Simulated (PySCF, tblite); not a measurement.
# C3HF2N: dynamics, then NMR shifts and electronic excitations on frames, part 2 of 2

tblite 0.8.0 and PySCF 2.14.0. Atoms count from 0. Earlier steps stand in the parts before.

### Step 9. Shielding tensors: 800 fs, PBE0/pcSseg-1

The job: settings as JSON, then the geometry in Å.

```
{"job": {"kind": "nmr", "xc": "PBE0", "basis": "pcSseg-1", "pop": false}, "charge": 0, "multiplicity": 1}
N      1.222700    -0.165000     0.937300
C      0.107200    -0.262000     0.575400
C     -1.220300     0.076800     0.062300
F     -1.367400     1.407000     0.239400
C     -2.171300    -0.666800    -0.478200
F     -2.081300    -1.998400    -0.664800
H     -3.100800    -0.344800    -0.901700
```

Level: GIAO PBE0/pcSseg-1 NMR shielding, non-relativistic, gas phase.

Output:

```text
coarse grid: 7112 points
cycle   1  E = -368.7110644666  dE =  8.835e-01  |g| = 6.914e-01  |ddm| = 2.559e+00
cycle   2  E = -368.3869233192  dE =  3.241e-01  |g| = 1.433e+00  |ddm| = 1.481e+00
cycle   3  E = -368.7951464536  dE = -4.082e-01  |g| = 2.183e-01  |ddm| = 1.055e+00
cycle   4  E = -368.8032427333  dE = -8.096e-03  |g| = 8.654e-02  |ddm| = 1.732e-01
cycle   5  E = -368.8046742983  dE = -1.432e-03  |g| = 7.558e-03  |ddm| = 5.571e-02
cycle   6  E = -368.8046817384  dE = -7.440e-06  |g| = 2.850e-03  |ddm| = 6.479e-03
final grid: 73200 points
cycle   7  E = -368.8527432454  dE = -2.395e-05  |g| = 6.808e-03  |ddm| = 2.006e-02
cycle   8  E = -368.8527341247  dE =  9.121e-06  |g| = 1.003e-02  |ddm| = 1.182e-02
cycle   9  E = -368.8527530095  dE = -1.888e-05  |g| = 9.696e-04  |ddm| = 7.020e-03
cycle  10  E = -368.8527531455  dE = -1.360e-07  |g| = 4.212e-04  |ddm| = 9.776e-04
cycle  11  E = -368.8527531746  dE = -2.918e-08  |g| = 1.921e-04  |ddm| = 3.496e-04
cycle  12  E = -368.8527531819  dE = -7.223e-09  |g| = 6.416e-05  |ddm| = 1.380e-04
cycle  13  E = -368.8527531827  dE = -8.060e-10  |g| = 1.274e-05  |ddm| = 5.755e-05
converged SCF energy = -368.8527531827

GIAO shielding tensors (ppm)
atom      isotropic    diamagn.    paramagn.     s11        s22        s33       span
  0 N      -94.831     336.173    -431.005   -269.779   -228.924    214.209    483.988
  1 C       64.838     263.028    -198.190    -52.396    -48.639    295.549    347.944
  2 C       46.172     249.132    -202.960    -23.282     70.134     91.665    114.947
  3 F      327.951     472.693    -144.742    288.533    334.681    360.639     72.106
  4 C       28.515     243.887    -215.371    -40.668     36.321     89.893    130.561
  5 F      325.481     471.316    -145.835    236.056    294.303    446.086    210.030
  6 H       24.109      26.579      -2.470     21.834     23.060     27.433      5.599
```

Wall time 12 s (1 thread of Intel Xeon at 2.50GHz, shared host); peak memory 0.48 GiB.

This run: δ C4 158.4, C2 140.8, C1 122.1, N0 362.6, H6 7.61 ppm.

### Step 10. Ultraviolet spectrum: 800 fs, PBE0/def2-SVPD

Settings changed since step 9:

```diff
@@ -1,2 +1,2 @@
-{"job": {"kind": "nmr", "xc": "PBE0", "basis": "pcSseg-1", "pop": false}, "charge": 0, "multiplicity": 1}
+{"job": {"kind": "uv", "xc": "PBE0", "basis": "def2-SVPD", "nstates": 5, "ntriplets": 0}, "charge": 0, "multiplicity": 1}
 N      1.222700    -0.165000     0.937300
```

With the program's defaults for keys left out, this is: TDDFT PBE0/def2-SVPD, vertical, gas phase, core orbitals frozen in the response.

Output:

```text
coarse grid: 7112 points
cycle   1  E = -368.4924303965  dE =  8.432e-01  |g| = 6.440e-01  |ddm| = 3.655e+00
cycle   2  E = -368.1877214937  dE =  3.047e-01  |g| = 1.354e+00  |ddm| = 2.408e+00
cycle   3  E = -368.5703029026  dE = -3.826e-01  |g| = 2.038e-01  |ddm| = 1.930e+00
cycle   4  E = -368.5776600308  dE = -7.357e-03  |g| = 8.071e-02  |ddm| = 2.454e-01
cycle   5  E = -368.5789354733  dE = -1.275e-03  |g| = 8.365e-03  |ddm| = 8.277e-02
cycle   6  E = -368.5789453572  dE = -9.884e-06  |g| = 3.033e-03  |ddm| = 1.103e-02
final grid: 73200 points
cycle   7  E = -368.6275516857  dE = -1.722e-05  |g| = 7.022e-03  |ddm| = 4.047e-02
cycle   8  E = -368.6275413193  dE =  1.037e-05  |g| = 1.033e-02  |ddm| = 2.027e-02
cycle   9  E = -368.6275623419  dE = -2.102e-05  |g| = 1.316e-03  |ddm| = 1.109e-02
cycle  10  E = -368.6275626015  dE = -2.596e-07  |g| = 6.543e-04  |ddm| = 1.771e-03
cycle  11  E = -368.6275626931  dE = -9.162e-08  |g| = 1.267e-04  |ddm| = 7.722e-04
cycle  12  E = -368.6275626962  dE = -3.086e-09  |g| = 4.993e-05  |ddm| = 2.260e-04
cycle  13  E = -368.6275626967  dE = -5.089e-10  |g| = 1.408e-05  |ddm| = 7.205e-05
converged SCF energy = -368.6275626967

Static polarisability (au): isotropic 43.779, principal 27.867 37.721 65.749

Singlet excitations
state   eV       nm        f      main configurations
  1   5.8189    213.1   0.00389   H->L+1 0.93
  2   6.2804    197.4   0.30091   H->L 0.83, H-1->L+1 0.08
  3   6.5557    189.1   0.00568   H-1->L 0.93
  4   7.2934    170.0   0.00660   H->L+2 0.76, H-2->L+1 0.17
  5   7.4135    167.2   0.08052   H-2->L 0.66, H-1->L+1 0.24
```

It took 19 s on 1 thread of Intel Xeon at 2.50GHz, shared host; peak memory 0.57 GiB.

In short: HOMO -8.65 eV, LUMO -2.02 eV; lowest singlet 5.82 eV.

### Step 11. Shielding tensors: 1000 fs, PBE0/pcSseg-1

The job: settings as JSON, then the geometry in Å.

```
{"job": {"kind": "nmr", "xc": "PBE0", "basis": "pcSseg-1", "pop": false}, "charge": 0, "multiplicity": 1}
N      0.986500    -0.907100     1.038400
C      0.038700    -0.308900     0.885300
C     -1.226900     0.231300     0.491600
F     -1.422400     1.551800     0.608000
C     -2.123900    -0.507800    -0.126200
F     -2.020800    -1.829800    -0.355400
H     -3.087100    -0.107500    -0.409800
```

Method: GIAO PBE0/pcSseg-1 NMR shielding, non-relativistic, gas phase.

Output:

```text
coarse grid: 7112 points
cycle   1  E = -368.7207980418  dE =  1.014e+00  |g| = 6.806e-01  |ddm| = 2.576e+00
cycle   2  E = -368.4502157451  dE =  2.706e-01  |g| = 1.341e+00  |ddm| = 1.444e+00
cycle   3  E = -368.8046359349  dE = -3.544e-01  |g| = 1.713e-01  |ddm| = 1.026e+00
cycle   4  E = -368.8091831670  dE = -4.547e-03  |g| = 8.342e-02  |ddm| = 1.468e-01
cycle   5  E = -368.8104797079  dE = -1.297e-03  |g| = 8.976e-03  |ddm| = 5.652e-02
cycle   6  E = -368.8104911584  dE = -1.145e-05  |g| = 3.702e-03  |ddm| = 7.634e-03
cycle   7  E = -368.8104938214  dE = -2.663e-06  |g| = 8.501e-04  |ddm| = 2.596e-03
final grid: 73200 points
cycle   8  E = -368.8584714087  dE = -2.515e-05  |g| = 5.492e-03  |ddm| = 1.827e-02
cycle   9  E = -368.8584656889  dE =  5.720e-06  |g| = 8.248e-03  |ddm| = 9.133e-03
cycle  10  E = -368.8584774170  dE = -1.173e-05  |g| = 7.121e-04  |ddm| = 5.298e-03
cycle  11  E = -368.8584774925  dE = -7.550e-08  |g| = 3.655e-04  |ddm| = 7.640e-04
cycle  12  E = -368.8584775162  dE = -2.375e-08  |g| = 1.493e-04  |ddm| = 3.101e-04
cycle  13  E = -368.8584775207  dE = -4.487e-09  |g| = 3.929e-05  |ddm| = 1.022e-04
cycle  14  E = -368.8584775210  dE = -3.231e-10  |g| = 1.065e-05  |ddm| = 3.754e-05
converged SCF energy = -368.8584775210

GIAO shielding tensors (ppm)
atom      isotropic    diamagn.    paramagn.     s11        s22        s33       span
  0 N      -74.897     339.657    -414.554   -246.560   -190.978    212.846    459.406
  1 C       75.900     262.255    -186.354    -33.932    -31.719    293.351    327.283
  2 C       50.758     250.643    -199.885    -21.248     79.261     94.261    115.510
  3 F      359.831     471.730    -111.900    316.419    378.108    384.965     68.546
  4 C       19.404     245.204    -225.800    -72.186     43.580     86.818    159.003
  5 F      320.686     471.873    -151.187    238.948    291.934    431.177    192.229
  6 H       23.762      26.650      -2.888     22.062     22.331     26.893      4.831
```

Run time: 13 s. Hardware: 1 thread of Intel Xeon at 2.50GHz, shared host; peak memory 0.51 GiB.

In short: δ C4 167.5, C2 136.2, C1 111.0, N0 342.6, H6 7.96 ppm.

### Step 12. Excited states and response: 1000 fs, PBE0/def2-SVPD

Settings changed since step 11:

```diff
@@ -1,2 +1,2 @@
-{"job": {"kind": "nmr", "xc": "PBE0", "basis": "pcSseg-1", "pop": false}, "charge": 0, "multiplicity": 1}
+{"job": {"kind": "uv", "xc": "PBE0", "basis": "def2-SVPD", "nstates": 5, "ntriplets": 0}, "charge": 0, "multiplicity": 1}
 N      0.986500    -0.907100     1.038400
```

With the program's defaults for keys left out, this is: TDDFT PBE0/def2-SVPD, vertical, gas phase, core orbitals frozen in the response.

Output:

```text
coarse grid: 7112 points
cycle   1  E = -368.5007232608  dE =  9.753e-01  |g| = 6.344e-01  |ddm| = 3.687e+00
cycle   2  E = -368.2470780289  dE =  2.536e-01  |g| = 1.265e+00  |ddm| = 2.141e+00
cycle   3  E = -368.5782594013  dE = -3.312e-01  |g| = 1.611e-01  |ddm| = 1.670e+00
cycle   4  E = -368.5824716482  dE = -4.212e-03  |g| = 7.692e-02  |ddm| = 2.134e-01
cycle   5  E = -368.5836095580  dE = -1.138e-03  |g| = 9.078e-03  |ddm| = 8.143e-02
cycle   6  E = -368.5836217373  dE = -1.218e-05  |g| = 3.618e-03  |ddm| = 1.306e-02
cycle   7  E = -368.5836244786  dE = -2.741e-06  |g| = 8.480e-04  |ddm| = 5.460e-03
final grid: 73200 points
cycle   8  E = -368.6320875391  dE = -1.783e-05  |g| = 5.734e-03  |ddm| = 4.362e-02
cycle   9  E = -368.6320806854  dE =  6.854e-06  |g| = 8.628e-03  |ddm| = 1.277e-02
cycle  10  E = -368.6320941458  dE = -1.346e-05  |g| = 6.412e-04  |ddm| = 6.898e-03
cycle  11  E = -368.6320942217  dE = -7.585e-08  |g| = 2.917e-04  |ddm| = 1.135e-03
cycle  12  E = -368.6320942375  dE = -1.582e-08  |g| = 1.176e-04  |ddm| = 4.023e-04
cycle  13  E = -368.6320942403  dE = -2.815e-09  |g| = 3.578e-05  |ddm| = 1.647e-04
cycle  14  E = -368.6320942406  dE = -2.690e-10  |g| = 1.082e-05  |ddm| = 5.226e-05
converged SCF energy = -368.6320942406

Static polarisability (au): isotropic 41.628, principal 27.289 40.684 56.911

Singlet excitations
state   eV       nm        f      main configurations
  1   5.8820    210.8   0.00602   H->L+1 0.92
  2   6.4282    192.9   0.28891   H->L 0.86
  3   7.0938    174.8   0.00054   H-1->L 0.92
  4   7.7271    160.5   0.01007   H-2->L 0.91
  5   7.8883    157.2   0.00785   H->L+2 0.90
```

It took 21 s on 1 thread of Intel Xeon at 2.50GHz, shared host; peak memory 0.58 GiB.

In short: HOMO -8.60 eV, LUMO -1.85 eV; lowest singlet 5.88 eV.

### Step 13. Run by run: NMR shifts

Shifts (ppm) of some atoms, chosen among heavy atoms and hydrogens apart, with basis size and wall time:

```tsv
frame	C4	C1	H6	N0	F5	F3	functions	time
250 fs	167.9	111.3	8.46	341.7	-151.7	-170.7	107	12 s
425 fs	168.6	114.0	8.34	342.6	-141.5	-183.4	107	15 s
625 fs	167.3	112.0	7.89	350.7	-141.4	-190.7	107	13 s
800 fs	158.4	122.1	7.61	362.6	-154.5	-157.0	107	12 s
1000 fs	167.5	111.0	7.96	342.6	-149.7	-188.9	107	13 s
```

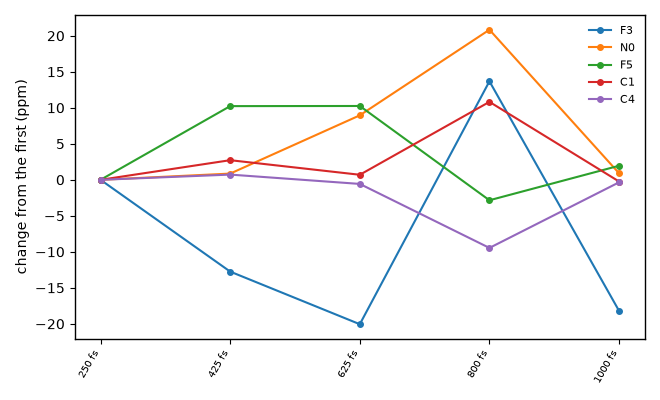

How five of the tabulated atoms move from run to run.

### Step 14. Run by run: electronic excitations

Excitations and ground-state properties, with basis size and wall time:

```tsv
frame	lowest singlet (eV)	brightest (eV)	f	gap (eV)	α (Å³)	μ (D)	functions	time
250 fs	5.84	6.21	0.336	6.45	6.35	3.29	134	18 s
425 fs	5.94	6.31	0.323	6.59	6.36	3.41	134	17 s
625 fs	5.64	6.25	0.294	6.54	6.19	3.31	134	17 s
800 fs	5.82	6.28	0.301	6.63	6.49	3.51	134	19 s
1000 fs	5.88	6.43	0.289	6.74	6.17	3.28	134	21 s
```

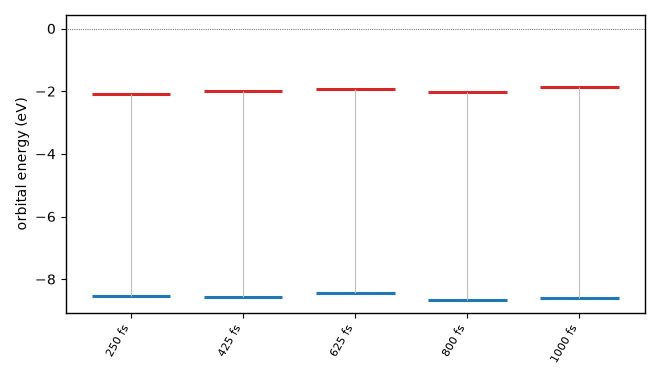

HOMO (blue) and LUMO (red) run by run.

### Step 15. What came out

The summary covers parts 1 to 2.

| quantity | value |
| --- | --- |
| thermostat | 300 K |
| mean temperature, second half | 336 K |
| mean potential energy above the minimum | 0.24 eV |
| 13C shifts against TMS (PBE0/pcSseg-1, 250 fs) | 167.9, 143.4, 111.3 ppm |
| 1H shifts against TMS (PBE0/pcSseg-1, 250 fs) | 8.46 ppm |
| 15N shifts against NH3 (PBE0/pcSseg-1, 250 fs) | 341.7 ppm |
| 19F shifts against CFCl3 (PBE0/pcSseg-1, 250 fs) | -151.7, -170.7 ppm |
| lowest singlet (PBE0/def2-SVPD, 250 fs) | 5.84 eV (212 nm), f = 0.003 |
| brightest single state of those computed | state 2, 6.21 eV, f = 0.336 |
| range of the shift of F3 | -190.7 to -157.0 ppm |
| range of the lowest singlet | 5.64 to 5.94 eV |

What this shows: In the second half the potential energy averages 0.24 eV above the minimum; equipartition over 15 harmonic modes at 300 K would give 0.19 eV. With 7 atoms the temperature swings widely (152 to 556 K). Shifts at one fixed geometry are not the observed spectrum, which averages over the motion. In the first frame run (250 fs): The largest span, 455 ppm, is at N0, where the paramagnetic term is -413 ppm. The first singlet state (HOMO→LUMO+1 0.97) lies at 5.84 eV and is weak; of the 5 states computed, the strongest absorption comes from state 2 at 6.21 eV. Across the 5 runs the shift of F3 moves most, between -190.7 (625 fs) and -157.0 ppm (800 fs). The lowest singlet runs from 5.64 eV (625 fs) to 5.94 eV (425 fs), while the orbital gap spans 6.45 to 6.74 eV. The lowest state need not be the same one in every run.
